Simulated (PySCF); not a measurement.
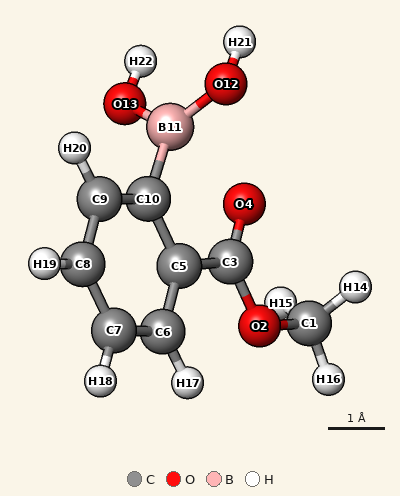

Fig. 1: The structure as given in the input (ball-and-stick view, seen at a tilt; atoms are numbered from 1 in the order of the input).

# NMR shielding calculation, with input and output: C₈H₉BO₄

The run: NMR shielding calculation of C₈H₉BO₄. Method and program: GIAO PBE0/6-31G* NMR shielding, non-relativistic, gas phase (PySCF 2.14.0).

The geometry comes from this level: GFN1-xTB. Figures and captions count atoms from 1; the log counts them from 0 in places.

## Input file
```
{"job": {"xc": "PBE0", "basis": "6-31G*", "kind": "nmr", "pop": false}, "charge": 0, "multiplicity": 1}
C      3.427429    -0.276832    -0.975412
O      2.313535     0.449458    -0.459198
C      1.168111    -0.230264    -0.376135
O      1.062585    -1.391047    -0.714133
C      0.032412     0.545841     0.162937
C      0.135904     1.879260     0.556038
C     -0.983219     2.527995     1.051686
C     -2.190767     1.846292     1.151342
C     -2.286508     0.517487     0.757269
C     -1.176913    -0.155170     0.256430
B     -1.208891    -1.666671    -0.213263
O     -1.624150    -1.938895    -1.492021
O     -1.047408    -2.644353     0.735274
H      3.208919    -0.631913    -1.986454
H      3.646433    -1.135041    -0.333861
H      4.273790     0.409140    -0.990496
H      1.084643     2.396884     0.472058
H     -0.917365     3.565048     1.361181
H     -3.065240     2.357016     1.540071
H     -3.236899     0.001535     0.841839
H     -1.595752    -2.858137    -1.762437
H     -1.031060    -3.548248     0.416435
```

The first line tells a small driver script what to run in PySCF; the rest is the geometry in Å.

Machine: 1 CPU thread, shared host.

Launched with:
```bash
OMP_NUM_THREADS=1 python <driver script> task.json out
```

## What the program printed
```
coarse grid: 19704 points
cycle   1  E = -635.2519219833  dE =  2.478e+00  |g| = 1.176e+00  |ddm| = 4.927e+00
cycle   2  E = -634.9022785832  dE =  3.496e-01  |g| = 1.809e+00  |ddm| = 2.494e+00
cycle   3  E = -635.4982558843  dE = -5.960e-01  |g| = 3.452e-01  |ddm| = 1.658e+00
cycle   4  E = -635.5213676292  dE = -2.311e-02  |g| = 8.817e-02  |ddm| = 3.547e-01
cycle   5  E = -635.5226991939  dE = -1.332e-03  |g| = 2.625e-02  |ddm| = 7.917e-02
cycle   6  E = -635.5228492444  dE = -1.501e-04  |g| = 8.022e-03  |ddm| = 3.245e-02
cycle   7  E = -635.5228626185  dE = -1.337e-05  |g| = 2.326e-03  |ddm| = 9.117e-03
cycle   8  E = -635.5228638398  dE = -1.221e-06  |g| = 7.164e-04  |ddm| = 2.678e-03
final grid: 194056 points
cycle   9  E = -635.4077270779  dE = -3.760e-05  |g| = 1.264e-02  |ddm| = 4.014e-02
cycle  10  E = -635.4076931362  dE =  3.394e-05  |g| = 1.840e-02  |ddm| = 2.644e-02
cycle  11  E = -635.4077613088  dE = -6.817e-05  |g| = 2.434e-03  |ddm| = 1.599e-02
cycle  12  E = -635.4077624268  dE = -1.118e-06  |g| = 6.084e-04  |ddm| = 2.145e-03
cycle  13  E = -635.4077624964  dE = -6.963e-08  |g| = 1.524e-04  |ddm| = 6.271e-04
cycle  14  E = -635.4077625011  dE = -4.635e-09  |g| = 4.617e-05  |ddm| = 1.731e-04
cycle  15  E = -635.4077625015  dE = -4.275e-10  |g| = 1.624e-05  |ddm| = 5.654e-05
```

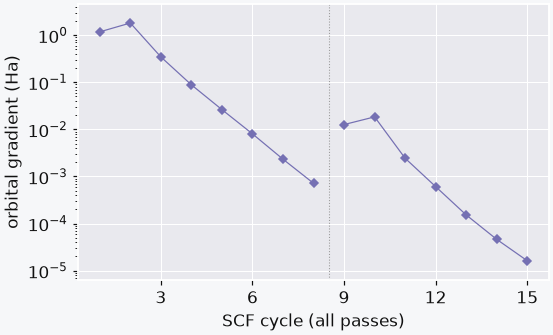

Fig. 2: Convergence of the self-consistent field: orbital gradient against the SCF cycle. The dotted line marks the change from a coarse to the final integration grid. The first 8 cycles use a coarse grid, the final grid takes over at cycle 9, and the field converges after 15 cycles in all.

```
converged SCF energy = -635.4077625015

GIAO shielding tensors (ppm)
atom      isotropic    diamagn.    paramagn.     s11        s22        s33       span
  0 C      144.370     243.014     -98.644    117.938    129.082    186.091     68.153
  1 O      183.533     397.512    -213.979     21.853    259.088    269.659    247.806
  2 C       34.304     255.279    -220.975    -43.447     57.569     88.789    132.236
  3 O      -30.644     405.303    -435.948   -258.840   -148.797    315.704    574.544
  4 C       68.688     257.231    -188.544    -16.411     58.849    163.626    180.037
  5 C       72.691     263.423    -190.731    -19.444     49.608    187.910    207.354
  6 C       74.082     257.779    -183.696    -20.500     57.672    185.075    205.575
  7 C       69.267     256.463    -187.196    -29.970     51.596    186.174    216.145
  8 C       70.052     259.489    -189.437    -28.061     54.286    183.930    211.991
  9 C       58.026     259.795    -201.769    -27.090      3.647    197.521    224.611
 10 B       87.523     202.372    -114.850     75.189     78.987    108.392     33.203
 11 O      232.531     385.215    -152.684    161.179    263.411    273.004    111.826
 12 O      232.568     385.209    -152.641    161.214    263.456    273.034    111.820
 13 H       28.231      28.268      -0.037     24.347     26.496     33.850      9.504
 14 H       28.262      28.267      -0.005     24.399     26.464     33.923      9.524
 15 H       28.567      28.309       0.257     24.505     27.435     33.761      9.256
 16 H       24.290      33.109      -8.819     19.553     23.937     29.381      9.828
 17 H       24.859      27.840      -2.981     21.048     25.661     27.867      6.820
 18 H       24.706      26.681      -1.975     21.221     25.132     27.765      6.545
 19 H       24.647      29.406      -4.759     20.397     24.244     29.298      8.901
 20 H       29.427      28.031       1.396     24.017     25.498     38.765     14.748
 21 H       29.425      28.030       1.395     24.015     25.500     38.759     14.744
```

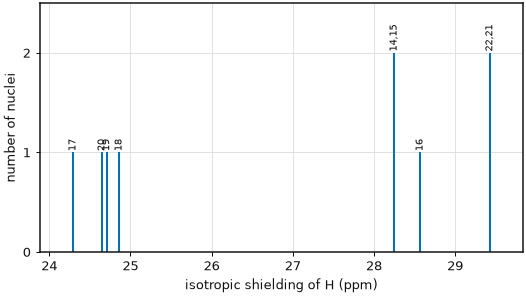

Fig. 3: Isotropic shieldings of the hydrogen nuclei in this fixed geometry, labelled by atom number; shielding grows to the right, so chemical shift grows to the left. The least shielded is H17 (24.3 ppm), the most shielded H21 (29.4 ppm).

## Results in brief

```csv
quantity,value
outcome,converged
total energy,−635.407763 hartree
HOMO,−7.05 eV
LUMO,−0.94 eV
dipole moment,1.39 D
"isotropic shielding, C",34.3 to 144.4 ppm
"isotropic shielding, O",−30.6 to 232.6 ppm
"isotropic shielding, B",87.5 ppm
"isotropic shielding, H",24.3 to 29.4 ppm
wall time,45 s
peak memory,1.1 GiB
```

Hardware: one thread of Arm Neoverse V1. The machine was shared with other jobs.
